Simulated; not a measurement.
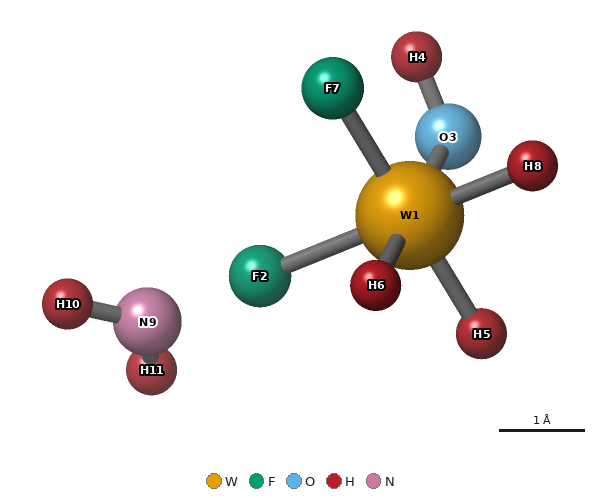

Figure 1. The structure as given in the input (ball-and-stick view, seen at an oblique angle; atoms are numbered from 1 in the order of the input). Sticks mark near contacts. Bond lengths as drawn: F–W 1.85 to 2.10 Å, H–N 1.06 Å, H–O 1.01 Å, H–W 1.72 Å and O–W 1.94 Å.

# Geometry relaxation of WNH6OF2 (part 1 of 2)

- system: WNH6OF2, multiplicity 2
- method: UHF/def2-SVP

The run did not end well. The input holds or restrains some coordinates. It belongs to a series of runs on one base structure; here: pulled along the bonds that form and break, towards end B.

### What the program printed
```
The last accepted step is kept in [file] (removed where the run ends without a failure and the disk answers)
Engine: dft, aarch64-unknown-linux-gnu
Functional definition: HF
  exchange = exact_x
  correlation = 0
1261 factors; integrals over basis functions are off by at most 4.5e-4 eV
mean field evaluation 1: about -10805.7039 eV, gradient 4.7e1 eV
mean field evaluation 2: about -10805.7098 eV, gradient 4.7e1 eV
mean field evaluation 4: about -10812.6835 eV, gradient 2.4e1 eV
mean field evaluation 8: about -10815.6286 eV, gradient 8.5e-1 eV
mean field evaluation 16: about -10818.1265 eV, gradient 1.2e0 eV
mean field evaluation 32: about -10815.5367 eV, gradient 1.1e0 eV
mean field evaluation 64: about -10815.2629 eV, gradient 3.3e0 eV
mean field evaluation 96: about -10817.9641 eV, gradient 4.5e0 eV
mean field evaluation 128: about -10816.7159 eV, gradient 1.4e1 eV
mean field evaluation 160: about -10817.9764 eV, gradient 6.0e0 eV
mean field evaluation 192: about -10818.1685 eV, gradient 1.4e-1 eV
mean field evaluation 224: about -10817.7419 eV, gradient 2.2e0 eV
mean field evaluation 256: about -10817.9124 eV, gradient 5.7e-1 eV
mean field evaluation 288: about -10818.0971 eV, gradient 2.7e-1 eV
mean field evaluation 320: about -10816.7237 eV, gradient 4.8e0 eV
mean field evaluation 352: about -10816.5713 eV, gradient 4.7e0 eV
mean field evaluation 384: about -10812.0549 eV, gradient 2.7e1 eV
mean field evaluation 416: about -10816.4928 eV, gradient 2.9e0 eV
mean field evaluation 448: about -10815.6414 eV, gradient 1.3e0 eV
mean field -10818.17591483 eV, -397.5606320470 hartree, gradient 8.4e-6 eV, S^2 1.114904; 4 other end points of the search recorded, 0 dependent functions left out
the calculation of the forces begins
reference -10818.17591483 eV, -397.5606320470 hartree; 27, 26 occupied and 91, 92 virtual orbitals, 1261 factors
relax step   1: F+E_penalty+E_count = -10818.17591483 eV  Δ(F+E_penalty+E_count) = +0.000e0 eV  max|allowed force component| = 4.822e0 eV/Å  E_restraint = 14.88750000 eV  max|allowed force component, restraints' pulls added| = 4.232e1 eV/Å  Δτ_max = 0.0000 Å  (722 SCF iters, accepted)
  distance F 1 - N 8 = 1.5800 Å
  distance W 0 - F 1 = 2.1000 Å
these checks for a lower state are left out or cut short: starts, cluster_reference, orbital_swaps, neighbouring_geometries, increment
1261 factors; integrals over basis functions are off by at most 4.7e-4 eV
mean field -10819.55821360 eV, -397.6114305898 hartree, gradient 1.8e-5 eV, S^2 0.761179; 1 other end points of the search recorded, 0 dependent functions left out
[... from here on the field's lines of each further geometry are left out, up to the last ...]
relax step   2: F+E_penalty+E_count = -10819.55821360 eV  Δ(F+E_penalty+E_count) = -1.382e0 eV  max|allowed force component| = 2.822e0 eV/Å  E_restraint = 5.35501860 eV  max|allowed force component, restraints' pulls added| = 2.424e1 eV/Å  Δτ_max = 0.1949 Å  (83 SCF iters, accepted)
relax step   3: F+E_penalty+E_count = -10819.52491603 eV  Δ(F+E_penalty+E_count) = +3.330e-2 eV  max|allowed force component| = 7.125e0 eV/Å  E_restraint = 1.09889078 eV  max|allowed force component, restraints' pulls added| = 8.164e0 eV/Å  Δτ_max = 0.1943 Å  (70 SCF iters, accepted)
relax step   4: F+E_penalty+E_count = -10820.14767351 eV  Δ(F+E_penalty+E_count) = -6.228e-1 eV  max|allowed force component| = 2.650e0 eV/Å  E_restraint = 0.12370816 eV  max|allowed force component, restraints' pulls added| = 1.809e0 eV/Å  Δτ_max = 0.1978 Å  (69 SCF iters, accepted)
relax step   5: F+E_penalty+E_count = -10820.64122737 eV  Δ(F+E_penalty+E_count) = -4.936e-1 eV  max|allowed force component| = 1.656e0 eV/Å  E_restraint = 0.02147831 eV  max|allowed force component, restraints' pulls added| = 8.228e-1 eV/Å  Δτ_max = 0.1947 Å  (61 SCF iters, accepted)
relax step   6: F+E_penalty+E_count = -10821.29425598 eV  Δ(F+E_penalty+E_count) = -6.530e-1 eV  max|allowed force component| = 1.457e0 eV/Å  E_restraint = 0.09851399 eV  max|allowed force component, restraints' pulls added| = 1.457e0 eV/Å  Δτ_max = 0.1954 Å  (59 SCF iters, accepted)
relax step   7: F+E_penalty+E_count = -10821.62727757 eV  Δ(F+E_penalty+E_count) = -3.330e-1 eV  max|allowed force component| = 1.951e0 eV/Å  E_restraint = 0.09261061 eV  max|allowed force component, restraints' pulls added| = 2.169e0 eV/Å  Δτ_max = 0.1943 Å  (57 SCF iters, accepted)
relax step   8: F+E_penalty+E_count = -10821.84981148 eV  Δ(F+E_penalty+E_count) = -2.225e-1 eV  max|allowed force component| = 1.860e0 eV/Å  E_restraint = 0.05361294 eV  max|allowed force component, restraints' pulls added| = 6.579e-1 eV/Å  Δτ_max = 0.1949 Å  (56 SCF iters, accepted)
relax step   9: F+E_penalty+E_count = -10821.98727454 eV  Δ(F+E_penalty+E_count) = -1.375e-1 eV  max|allowed force component| = 1.515e0 eV/Å  E_restraint = 0.04423061 eV  max|allowed force component, restraints' pulls added| = 4.033e-1 eV/Å  Δτ_max = 0.1968 Å  (50 SCF iters, accepted)
relax step  10: F+E_penalty+E_count = -10822.04750112 eV  Δ(F+E_penalty+E_count) = -6.023e-2 eV  max|allowed force component| = 1.580e0 eV/Å  E_restraint = 0.04661398 eV  max|allowed force component, restraints' pulls added| = 3.959e-1 eV/Å  Δτ_max = 0.1937 Å  (45 SCF iters, accepted)
relax step  11: F+E_penalty+E_count = -10822.10194239 eV  Δ(F+E_penalty+E_count) = -5.444e-2 eV  max|allowed force component| = 1.486e0 eV/Å  E_restraint = 0.05388511 eV  max|allowed force component, restraints' pulls added| = 5.638e-1 eV/Å  Δτ_max = 0.1998 Å  (45 SCF iters, accepted)
relax step  12: F+E_penalty+E_count = -10822.16177659 eV  Δ(F+E_penalty+E_count) = -5.983e-2 eV  max|allowed force component| = 1.133e0 eV/Å  E_restraint = 0.08127350 eV  max|allowed force component, restraints' pulls added| = 9.990e-1 eV/Å  Δτ_max = 0.1984 Å  (45 SCF iters, accepted)
relax step  13: F+E_penalty+E_count = -10822.22368046 eV  Δ(F+E_penalty+E_count) = -6.190e-2 eV  max|allowed force component| = 1.465e0 eV/Å  E_restraint = 0.06144801 eV  max|allowed force component, restraints' pulls added| = 4.002e-1 eV/Å  Δτ_max = 0.2000 Å  (46 SCF iters, accepted)
relax step  14: F+E_penalty+E_count = -10822.32054503 eV  Δ(F+E_penalty+E_count) = -9.686e-2 eV  max|allowed force component| = 1.612e0 eV/Å  E_restraint = 0.05537527 eV  max|allowed force component, restraints' pulls added| = 2.660e-1 eV/Å  Δτ_max = 0.2000 Å  (48 SCF iters, accepted)
relax step  15: F+E_penalty+E_count = -10822.37567259 eV  Δ(F+E_penalty+E_count) = -5.513e-2 eV  max|allowed force component| = 1.511e0 eV/Å  E_restraint = 0.05745638 eV  max|allowed force component, restraints' pulls added| = 3.025e-1 eV/Å  Δτ_max = 0.2000 Å  (48 SCF iters, accepted)
relax step  16: F+E_penalty+E_count = -10822.40193608 eV  Δ(F+E_penalty+E_count) = -2.626e-2 eV  max|allowed force component| = 1.158e0 eV/Å  E_restraint = 0.07650488 eV  max|allowed force component, restraints' pulls added| = 8.853e-1 eV/Å  Δτ_max = 0.1936 Å  (45 SCF iters, accepted)
relax step  17: F+E_penalty+E_count = -10822.37531088 eV  Δ(F+E_penalty+E_count) = +2.663e-2 eV  max|allowed force component| = 1.023e0 eV/Å  E_restraint = 0.09215282 eV  max|allowed force component, restraints' pulls added| = 1.219e0 eV/Å  Δτ_max = 0.1944 Å  (45 SCF iters, rejected (line search))
relax step  18: F+E_penalty+E_count = -10822.41887253 eV  Δ(F+E_penalty+E_count) = -1.694e-2 eV  max|allowed force component| = 1.515e0 eV/Å  E_restraint = 0.05703172 eV  max|allowed force component, restraints' pulls added| = 2.703e-1 eV/Å  Δτ_max = 0.0972 Å  (45 SCF iters, accepted)
relax step  19: F+E_penalty+E_count = -10822.42644841 eV  Δ(F+E_penalty+E_count) = -7.576e-3 eV  max|allowed force component| = 1.512e0 eV/Å  E_restraint = 0.05449872 eV  max|allowed force component, restraints' pulls added| = 1.660e-1 eV/Å  Δτ_max = 0.1000 Å  (47 SCF iters, accepted)
relax step  20: F+E_penalty+E_count = -10822.43523957 eV  Δ(F+E_penalty+E_count) = -8.791e-3 eV  max|allowed force component| = 1.513e0 eV/Å  E_restraint = 0.05503369 eV  max|allowed force component, restraints' pulls added| = 3.743e-1 eV/Å  Δτ_max = 0.1463 Å  (46 SCF iters, accepted)
relax step  21: F+E_penalty+E_count = -10822.44074613 eV  Δ(F+E_penalty+E_count) = -5.507e-3 eV  max|allowed force component| = 1.496e0 eV/Å  E_restraint = 0.05482387 eV  max|allowed force component, restraints' pulls added| = 3.660e-1 eV/Å  Δτ_max = 0.0985 Å  (48 SCF iters, accepted)
relax step  22: F+E_penalty+E_count = -10822.44895550 eV  Δ(F+E_penalty+E_count) = -8.209e-3 eV  max|allowed force component| = 1.516e0 eV/Å  E_restraint = 0.05172099 eV  max|allowed force component, restraints' pulls added| = 7.196e-2 eV/Å  Δτ_max = 0.1337 Å  (45 SCF iters, accepted)
relax step  23: F+E_penalty+E_count = -10822.48146331 eV  Δ(F+E_penalty+E_count) = -3.251e-2 eV  max|allowed force component| = 8.804e-1 eV/Å  E_restraint = 0.09403858 eV  max|allowed force component, restraints' pulls added| = 1.211e0 eV/Å  Δτ_max = 0.1912 Å  (49 SCF iters, rejected (line search))
the calculation of the forces begins
reference -10822.46141310 eV, -397.7181212036 hartree; 27, 26 occupied and 91, 92 virtual orbitals, 1261 factors
relax step  24: F+E_penalty+E_count = -10822.46141310 eV  Δ(F+E_penalty+E_count) = -1.246e-2 eV  max|allowed force component| = 1.377e0 eV/Å  E_restraint = 0.05758878 eV  max|allowed force component, restraints' pulls added| = 2.083e-1 eV/Å  Δτ_max = 0.0923 Å  (49 SCF iters, accepted)
  distance F 1 - N 8 = 1.3418 Å
  distance W 0 - F 1 = 3.0453 Å
these checks for a lower state are left out or cut short: starts, cluster_reference, orbital_swaps, neighbouring_geometries, increment
1261 factors; integrals over basis functions are off by at most 6.2e-4 eV
mean field -10822.46962550 eV, -397.7184230038 hartree, gradient 3.0e-5 eV, S^2 0.774880; 0 other end points of the search recorded, 0 dependent functions left out
the calculation of the forces begins
reference -10822.46962550 eV, -397.7184230038 hartree; 27, 26 occupied and 91, 92 virtual orbitals, 1261 factors
relax step  25: F+E_penalty+E_count = -10822.46962550 eV  Δ(F+E_penalty+E_count) = -8.212e-3 eV  max|allowed force component| = 1.258e0 eV/Å  E_restraint = 0.06342268 eV  max|allowed force component, restraints' pulls added| = 3.559e-1 eV/Å  Δτ_max = 0.0968 Å  (48 SCF iters, accepted)
  distance F 1 - N 8 = 1.3449 Å
  distance W 0 - F 1 = 3.0460 Å
```

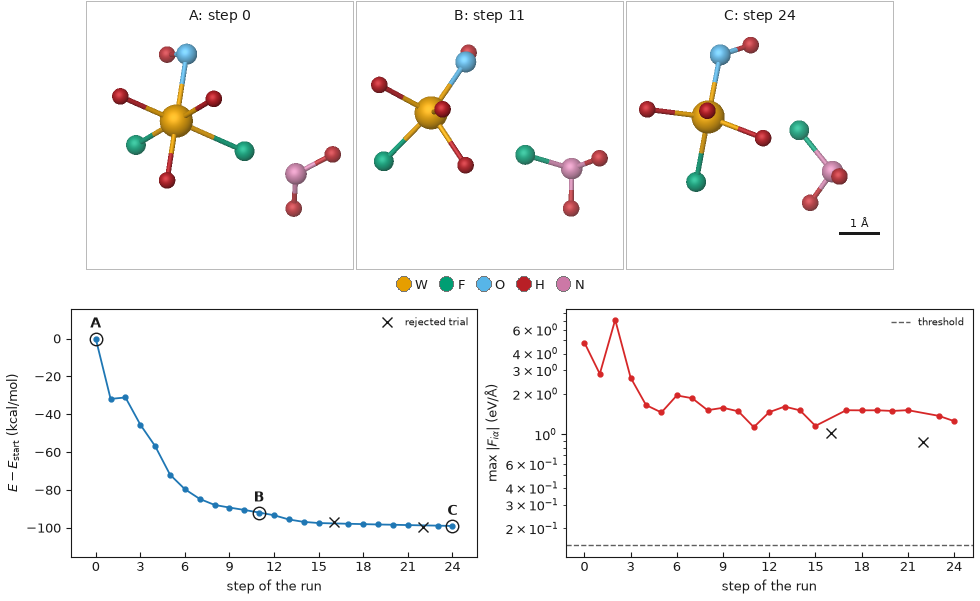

Figure 2. Frames of the restrained relaxation (ball-and-stick view, seen at a tilt) above the curves, on which the letters mark them (the first geometry is step 0 here and step 1 in the log).

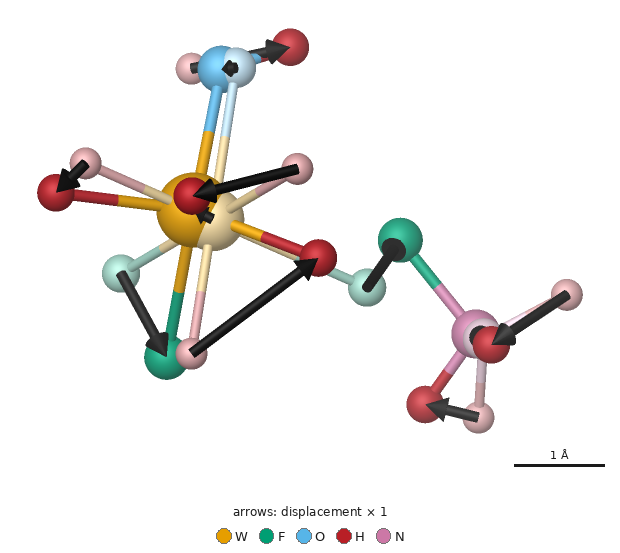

Figure 3. Start (faint) and end (solid) with the displacements as black arrows, at true length (ball-and-stick view, seen at a tilt). The two geometries are laid on each other by the best rigid fit. The relaxation stopped without meeting its thresholds, so the last structure isn't shown to be converged. H6 moves most after the best rigid fit: 1.78 Å. By element the largest moves are H 1.78 Å, F 1.25 Å, N 0.34 Å, W 0.23 Å, O 0.18 Å. Among the contacts that change: W1–F2 2.100 → 3.046 Å, F2–N9 1.580 → 1.345 Å, W1–O3 1.940 → 1.869 Å, O3–H4 1.010 → 0.949 Å. Bonds break: W1–F2 (2.10 → 3.05 Å). Among the angles that change: O3–W1–H6 180.0° → 112.1°, H5–W1–F7 180.0° → 123.4°, H6–W1–H8 90.0° → 127.2°. After 24 geometry steps the energy has fallen by 99.0 kcal/mol. The largest force component goes from 4.8 to 1.3 eV/Å. The line search rejected the trial steps at points 16, 22 (counted from 0) and went back. (Atoms are counted from 1 in the order of the input.)

```
Unfinished report: {"positions_ang":[[0.11100306494031588,-0.07483540917782004,-0.20097507445452506],[0.9668767510420826,-0.47661388632621143,2.6946151505412956],[1.9719119509010883,-0.1548587140419141,-0.04521920205083292],[2.5051398566614598,-0.04602146731959442,0.7318525579632489],[-0.505382609897239,1.2691098641611787,-0.9988368658016111],[-0.5600292180542307,1.12221276133789,0.7899703950518864],[-0.975519573572132,-1.4735350151652566,0.4867959361719508],[-0.19385193593165315,-0.3293295067042349,-1.8372581521530886],[0.11378876245030556,-0.3179651155497918,3.7221550908366123],[-0.5204515494626922,-1.1027162418466174,3.6384649889275065],[-0.41638549907730577,0.5026527306323721,3.478735174967556]],"unchecked":["starts","cluster_reference","orbital_swaps","neighbouring_geometries","increment"],"mean_field":{"relativity":"none","state":{"energy":{"ev":-10822.469625500416,"hartree":-397.71842300375505},"converged":true,"gradient_ev":0.000030276940038792175,"stability":{"kind":"minimum","curvature_ev":3.623786955297844},"curvature_floor_ev":0.00030000000000000003,"spin_squared":0.7748799670584035},"others":[],"fillings":{"estimated":0,"unestimated":0,"tried":0,"untried":0,"excluded_magnetic_sites":0},"n_dropped_functions":0,"n_trapped_functions":0,"passes":{"evaluations":4,"products":44},"factors":{"origin":"Cholesky decomposition","count":1261,"bound_ev":0.0006246419619567779},"gradient_stop_ev":0.00009,"reference_kind":"stationary","symmetry":{"irreps":["A"],"axes":[[0.9995644159723878,-0.009961924329704034,0.027780179722755885],[0.00948696872096424,0.9998074618295612,0.017176632219903988],[-0.027945943288191444,-0.016905600657168278,0.9994664701330174]],"occupied":[{"A":27},{"A":26}]},"held":{"pivots":1261,"left_out":0,"joined":0},"density_repulsion":{"missed_ev":0.00001930603756818055,"excess_ev":2.2170529099474375e-7,"most_excess_ev":0.0001431,"are_drawn_again":false,"n_first_factors":1261,"energy_change_ev":0.0,"n_dropped_ends":0}},"factors":{"origin":"Cholesky decomposition","count":1261,"bound_ev":0.0006246419619567779},"n_frozen":0,"n_occupied":[27,26],"n_virtual":[91,92],"reference":{"ev":-10822.469625500416,"hartree":-397.71842300375505},"total":{"ev":-10822.469625500416,"hartree":-397.71842300375505},"forces_ev_per_angstrom":[[0.2183253014839709,-0.20141294375480986,0.342479277211092],[0.8920149913322961,-0.12891462464703457,-1.2581310555111367],[-0.0967811076421919,-0.021625278617783572,-0.018645136940212373],[0.0037370535256187848,0.013330552280614673,-0.0010798128319916905],[-0.00464660453604089,-0.01963797648493039,-0.08969712095225803],[-0.04573047107092369,0.01630156157233114,-0.053470242601142116],[0.06371219422463496,0.09591426663309001,-0.022059144710495537],[-0.09072994913828744,0.10784038504158888,-0.00458444485696616],[-1.106648292190025,-0.06269630970773958,1.1317855704294502],[0.16720343961709105,0.19123367667897936,-0.010640230492894089],[-0.0004565556086602006,0.009666691005320853,-0.015957658747486232]],"charge_distribution":{"dipole_moment_e_ang":[0.01363457816808792,0.16380347615609167,0.39144484729215223],"mulliken_charges_e":[1.5059732855807066,-0.34973703764323183,-0.5869402698844599,0.2493955613918759,-0.20487335490743064,-0.2551823828707056,-0.5300893691951192,-0.21740789299979135,0.10390433919325304,0.14459591586990006,0.14036120546499553],"lowdin_charges_e":[0.19411527576898635,-0.02671276584762161,0.06087693406717509,0.0011666803911666301,-0.06506302699024946,-0.0997426256449061,-0.13166343751283804,-0.08293653933393785,0.19807920422764447,-0.02005868535647748,-0.028061013768978516]},"n_threads":4,"memory_gib":4.261363637633622,"seconds":{"hamiltonian":1.544104703,"orbitals":0.0,"second_order":0.0,"solver_start":0.0,"cycles":0.0,"cycle":0.0,"perturbative":0.0,"full_ci_increment":0.0,"forces":0.0}}
this run last wrote the structure of step 25 to [file]
Error: geometry relaxation did not converge after 25 steps: max|allowed force component| = 1.26e0 eV/Å without the restraints, 3.56e-1 eV/Å with the forces of `relax.restrain` added, the figure compared with `relax.f_tol` (threshold 1.5e-1). Raise `relax.max_steps` over both its present limit and 25, loosen `relax.f_tol`, or start from a geometry closer to equilibrium; or lower a very stiff `relax.restrain[].k`, which can take fewer steps but ends farther from `at`. Where this run's directory can be resumed (`checkpoint.write`), a resume goes on for up to `relax.max_steps` more
```

### Trajectory as extended XYZ (Å, eV, eV/Å), 20 of the 25 frames kept, from step=1 to step=25
```
11
Properties=species:S:1:pos:R:3:forces:R:3 step=1 energy=-10818.17591
W     0.0000    0.0000    0.0000    2.7874   2.2238  -3.1087
F     0.0000    0.0000    2.1000   -0.1971  -0.0839   4.8223
O     1.9400    0.0000    0.0000    0.0692  -2.8479   0.2147
H     2.2771   -0.9519   -0.0197   -0.5762   2.8655  -0.0316
H     0.0000    1.7200    0.0000   -0.2584   0.7469   0.1210
H    -1.7200    0.0000    0.0000   -1.0560   0.1545   0.0827
F     0.0000   -1.8500    0.0000   -0.3394  -3.1436   0.3795
H     0.0000    0.0000   -1.7200   -0.4038   0.1062   0.5654
N     0.0000    0.0000    3.6800   -0.0153  -0.0498   2.0093
H    -0.4960   -0.7725    4.2100    0.7226   1.1499  -2.5171
H     0.4960    0.7725    4.2100   -0.7329  -1.1217  -2.5376
```

Cost: the run behind this (11 atoms in its input) lasted 59 s of wall time on 4 threads of Arm Neoverse V1. Launch command: `dft run input.yaml --threads 4 --pin off --max-ram 5120MiB --backend cpu --events-out ev --progress --plain --runs-dir out`. The host was shared, and the program was a development build.
